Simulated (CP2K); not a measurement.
**A workflow on CH3BOS (SMILES SB1CO1)**

Aim: a geometry optimisation (GFN2-xTB), then a short trajectory (GFN2-xTB) of CH3BOS. 

Program for the calculation: CP2K 2026.2.

3 further runs of the same task are left out: 3 set aside as unsound or not needed.

## (1) The system as given

CH3BOS has 7 atoms, charge 0, and is taken as a singlet. SMILES: `SB1CO1`. Geometry: relaxed at GFN2-xTB. This is one conformer, not always the lowest. The run starts from this shape.

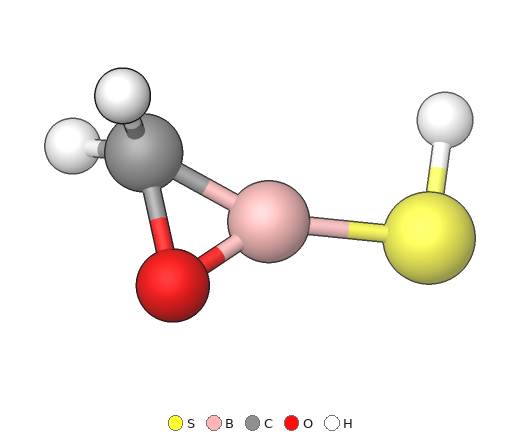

The structure, seen from a chosen angle (sulfur yellow, boron pink, carbon grey, oxygen red, hydrogen white).

## (2) A structure relaxation at GFN2-xTB (run 1)

qs.inp

```
&GLOBAL
  PROJECT_NAME qs
  RUN_TYPE GEO_OPT
  PRINT_LEVEL LOW
&END GLOBAL

&FORCE_EVAL
  METHOD QS
  &DFT
    CHARGE 0
    MULTIPLICITY 1
    &QS
      METHOD XTB
      EPS_DEFAULT 1.0E-10
      &XTB
        GFN_TYPE TBLITE
        &TBLITE
          METHOD GFN2
        &END TBLITE
        CHECK_ATOMIC_CHARGES F
      &END XTB
    &END QS
    ! isolated system
    &POISSON
      PERIODIC NONE
      POISSON_SOLVER ANALYTIC
    &END POISSON
    &SCF
      SCF_GUESS ATOMIC
      EPS_SCF 1.0E-06
      MAX_SCF 150
      ADDED_MOS 2
      &DIAGONALIZATION
        ALGORITHM STANDARD
      &END DIAGONALIZATION
      &MIXING
        METHOD DIRECT_P_MIXING
        ALPHA 0.4
      &END MIXING
      &SMEAR ON
        METHOD FERMI_DIRAC
        ELECTRONIC_TEMPERATURE [K] 300
      &END SMEAR
    &END SCF
    ! extra output
    &PRINT
      &MOMENTS
        PERIODIC F
        REFERENCE COM
        MAX_MOMENT 1
      &END MOMENTS
      &MULLIKEN OFF
      &END MULLIKEN
      &HIRSHFELD OFF
      &END HIRSHFELD
    &END PRINT
  &END DFT
  ! atoms, cell and kinds
  &SUBSYS
    &CELL
      ABC [angstrom] 19.5 19 18.9
      PERIODIC NONE
    &END CELL
    &COORD
      S     -1.717410     0.386730    -1.262020
      B     -0.433280    -0.256040    -0.237220
      C      0.821790    -0.192540     0.607410
      O      0.000490    -1.378910     0.319050
      H     -1.299310     1.648770    -1.273810
      H      1.816890    -0.274220     0.187970
      H      0.810840     0.066210     1.658620
    &END COORD
    &TOPOLOGY
      &CENTER_COORDINATES
      &END CENTER_COORDINATES
    &END TOPOLOGY
  &END SUBSYS
&END FORCE_EVAL

&MOTION
  &GEO_OPT
    OPTIMIZER BFGS
    MAX_ITER 100
    MAX_FORCE 4.5E-04
    RMS_FORCE 3.0E-04
  &END GEO_OPT
  ! extra output
  &PRINT
    &TRAJECTORY
      &EACH
        GEO_OPT 1
      &END EACH
    &END TRAJECTORY
    &FORCES ON
      &EACH
        GEO_OPT 1
      &END EACH
    &END FORCES
    &RESTART OFF
    &END RESTART
    &RESTART_HISTORY OFF
    &END RESTART_HISTORY
  &END PRINT
&END MOTION
```

Launch:

```sh
$ OMP_NUM_THREADS=1 cp2k.psmp -i qs.inp -o qs.out
```

Standard output:

```text
CP2K| version string:                                       CP2K version 2026.2
[...]
 GLOBAL| Method name                                                        CP2K
[...]
 GLOBAL| Run type                                                        GEO_OPT
[...]
                             - Atoms:                                          7
[...]
                             - Spherical basis functions:                     24
[...]
 Number of electrons:                                                         22
[...]
  *** SCF run converged in    16 steps ***
[...]
 ENERGY| Total FORCE_EVAL ( QS ) energy [hartree]            -12.219778312086346
[...]
 OPT| Step number                                                              0
[...]
 OPT| Total energy [hartree]                                      -12.2197783121
[...]
 OPT| Step number                                                              1
[...]
 OPT| Total energy [hartree]                                      -12.2197794850
[...]
 ***                    GEOMETRY OPTIMIZATION COMPLETED                      ***
[...]
  *** SCF run converged in     1 steps ***
[...]
  Fermi energy:                                                -0.24867456046036
[...]
 TB_DIPOLE| Moment [Debye]          0.58563833       2.69592051      -0.22788844
 TB_DIPOLE| Derivative [a.u.]       0.00000000       0.00000000       0.00000000
 ENERGY| Total FORCE_EVAL ( QS ) energy [hartree]            -12.219779485015687
[...]
```

It took 0.3 s on 1 thread of Arm Neoverse V1, shared host.

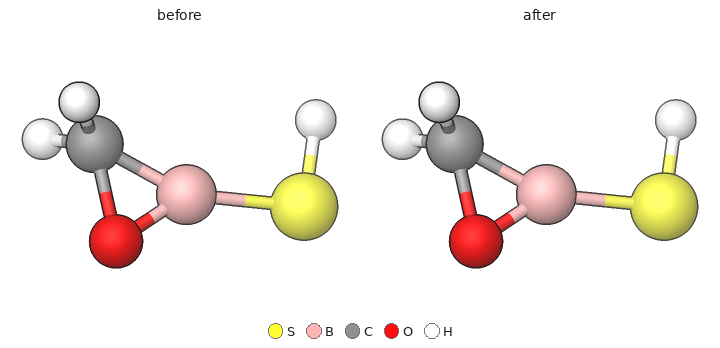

Before and after, at one scale.

After the run. Bond lengths: S1–B2 1.764 Å, B2–C3 1.514 Å, B2–O4 1.326 Å, C3–O4 1.471 Å, S1–H5 1.330 Å, C3–H6 1.083 Å, C3–H7 1.083 Å. Some angles: S1–B2–C3 155.8°, S1–B2–O4 142.2°, C3–B2–O4 62.0°, B2–C3–O4 52.7°, B2–O4–C3 65.3°, B2–S1–H5 97.0°, B2–C3–H6 122.9°, B2–C3–H7 122.8°, O4–C3–H6 112.1°, O4–C3–H7 112.1°.

## (3) A short trajectory at GFN2-xTB (LANGEVIN dynamics) (run 2)

mol.inp

```
&GLOBAL
  PROJECT_NAME mol
  RUN_TYPE MD
  PRINT_LEVEL LOW
  SEED 656
&END

&FORCE_EVAL
  METHOD Quickstep
  &DFT
    CHARGE 0
    MULTIPLICITY 1
    &QS
      METHOD XTB
      EPS_DEFAULT 1.0E-10
      &XTB
        GFN_TYPE TBLITE
        &TBLITE
          METHOD GFN2
        &END
        CHECK_ATOMIC_CHARGES F
      &END
    &END
    &POISSON
      PERIODIC NONE
      POISSON_SOLVER ANALYTIC
    &END
    &SCF
      SCF_GUESS ATOMIC
      EPS_SCF 1.0E-06
      MAX_SCF 150
      ADDED_MOS 2
      &DIAGONALIZATION
        ALGORITHM STANDARD
      &END
      &MIXING
        METHOD DIRECT_P_MIXING
        ALPHA 0.4
      &END
      &SMEAR ON
        METHOD FERMI_DIRAC
        ELECTRONIC_TEMPERATURE [K] 300
      &END
    &END
    &PRINT
      &MOMENTS
        PERIODIC F
        REFERENCE COM
        MAX_MOMENT 1
      &END
      &MULLIKEN OFF
      &END
      &HIRSHFELD OFF
      &END
    &END
  &END
  &SUBSYS
    &CELL
      ABC [angstrom] 19.5 19 18.9
      PERIODIC NONE
    &END
    &COORD
      S      7.982867     9.751213     7.995330
      B      9.267070     9.109580     9.020614
      C     10.522504     9.172867     9.864762
      O      9.700746     7.986874     9.576999
      H      8.400777    11.013957     7.983886
      H     11.517330     9.090409     9.445294
      H     10.510534     9.430577    10.916282
    &END
    &TOPOLOGY
      &CENTER_COORDINATES
      &END
    &END
  &END
&END

&MOTION
  &MD
    ENSEMBLE LANGEVIN
    STEPS 50
    TIMESTEP 0.25
    TEMPERATURE 100
    &LANGEVIN
      GAMMA 0.01
    &END
  &END
  &PRINT
    &TRAJECTORY
      &EACH
        MD 1
      &END
    &END
    &FORCES ON
      &EACH
        MD 1
      &END
    &END
    &RESTART OFF
    &END
    &RESTART_HISTORY OFF
    &END
  &END
&END
```

Launch:

```sh
$ OMP_NUM_THREADS=1 cp2k.psmp mol.inp > mol.out
```

Standard output:

```text
CP2K| version string:                                       CP2K version 2026.2
[...]
 GLOBAL| Method name                                                        CP2K
[...]
 GLOBAL| Run type                                                             MD
[...]
                             - Atoms:                                          7
[...]
                             - Spherical basis functions:                     24
[...]
 Number of electrons:                                                         22
[...]
  *** SCF run converged in    16 steps ***
[...]
 ENERGY| Total FORCE_EVAL ( QS ) energy [hartree]            -12.219779484913198
[...]
 MD| Step number                                                               1
[...]
  *** SCF run converged in     8 steps ***
[...]
  Fermi energy:                                                -0.24415389976849
[...]
 TB_DIPOLE| Moment [Debye]          0.70598859       2.60162385      -0.20398026
 TB_DIPOLE| Derivative [a.u.]       0.00004898       0.00003479      -0.00002639
 ENERGY| Total FORCE_EVAL ( QS ) energy [hartree]            -12.218489023735533
[...]
 MD| Temperature [K]                              81.627446            71.564508
[...]
```

It took 1.4 s on 1 thread of Arm Neoverse V1, shared host.

The path in brief:

```
step  potential energy change (eV)  largest force (eV/Å)  temperature (K)
   0                        0.0000                0.0156              100
   3                        0.0022                0.2391               86
   6                        0.0076                0.4285               76
   9                        0.0142                0.5488               70
  12                        0.0204                0.5772               67
  15                        0.0252                0.5254               66
  18                        0.0285                0.5158               63
  21                        0.0310                0.5504               59
  24                        0.0330                0.5610               58
  27                        0.0356                0.5627               56
  30                        0.0371                0.7094               54
  33                        0.0359                0.8018               58
  36                        0.0321                0.8163               58
  39                        0.0274                0.7265               72
  42                        0.0245                0.7545               90
  45                        0.0260                0.8138               98
  48                        0.0313                0.8748               90
  50                        0.0351                0.8937               82
```

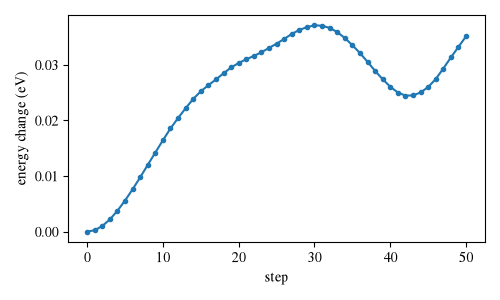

Energy along the run.

## (4) Outcome

| quantity | value |
| --- | --- |
| run 1, GFN2-xTB: total energy at the end | -12.21978 Eh |
| run 1, GFN2-xTB: dipole moment (from atomic charges alone) | 2.77 D |
| run 2, GFN2-xTB: potential energy of the last frame | -12.21849 Eh |

**Reading.** The dipole (run 1, GFN2-xTB) comes from point charges on the atoms alone, without atomic dipoles, so it is partial. The optimisation (run 1, GFN2-xTB) took 1 steps and changed the energy by -0.000 eV. The run spans only 12 fs, so it is not equilibrated: the temperature averages 72 K over its second half, against 100 K at the start, as kinetic energy flows into the vibrations of a start near a minimum.
